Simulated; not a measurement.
# CaO: Seebeck coefficient against doping

CaO, cubic, space group Fm3̄m (No. 225); a = 4.795 Å. The bands were computed in the unnamed code with r²SCAN on 18 × 18 × 18 k-points. Transport follows from them with one relaxation time τ for all states and with bands that stay as they are when carriers are added. The cell was relaxed with the same functional.

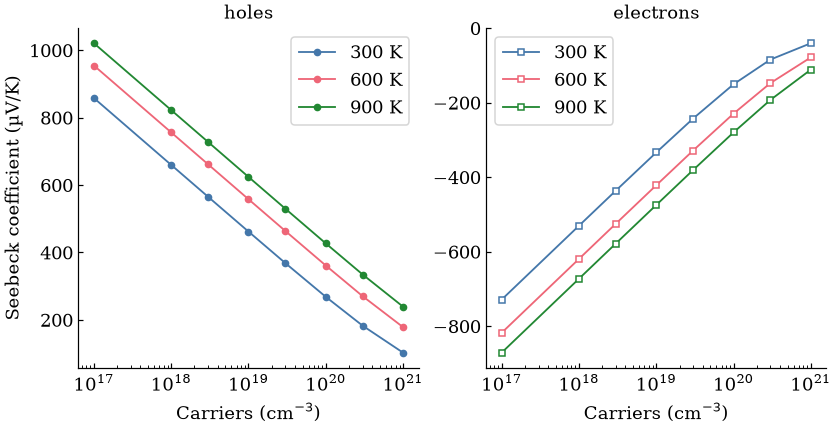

At 300 K and 10²⁰ carriers per cm³, S is 268 µV/K for holes and −151 µV/K for electrons. The larger value goes with the band edge that holds more states: the density-of-states masses at 300 K are 3.3 m_e for holes and 1.4 m_e for electrons, all valleys counted. Between 10¹⁸ and 10¹⁹ cm⁻³ |S| of holes falls by 198 µV/K, close to (k_B/e) ln 10 = 198 µV/K, the step per tenfold doping when carriers are few enough for Boltzmann statistics. At every doping shown |S| is larger at 900 K than at 300 K. A crystal with so wide a gap can hardly be doped like this; the curves show what its bands alone would give.

Wall times in the study that this comes from, which may hold more runs than are used here (unnamed code, r2SCAN, CaO, 2 atoms, cutoff 600 eV), all on 4 threads of Intel Xeon at 2.50GHz (Skylake/Cascade Lake), shared host:

| run | k-mesh | dense mesh | runs | wall time |
| --- | --- | --- | --- | --- |
| SCF | 6×6×6 | – | 1 | 1.5 s |
| cell relaxation | 8×8×8 | – | 2 | 4.1 to 8.5 s each |
| SCF, dense-mesh levels and bands, from a saved state | 8×8×8 | 18×18×18 | 1 | 4.5 s |
| SCF and states at listed k-points, from a saved state | 8×8×8 | – | 1 | 3.8 s |

Each time is that of one step. Some steps read the files of earlier runs, which need not all be listed here.
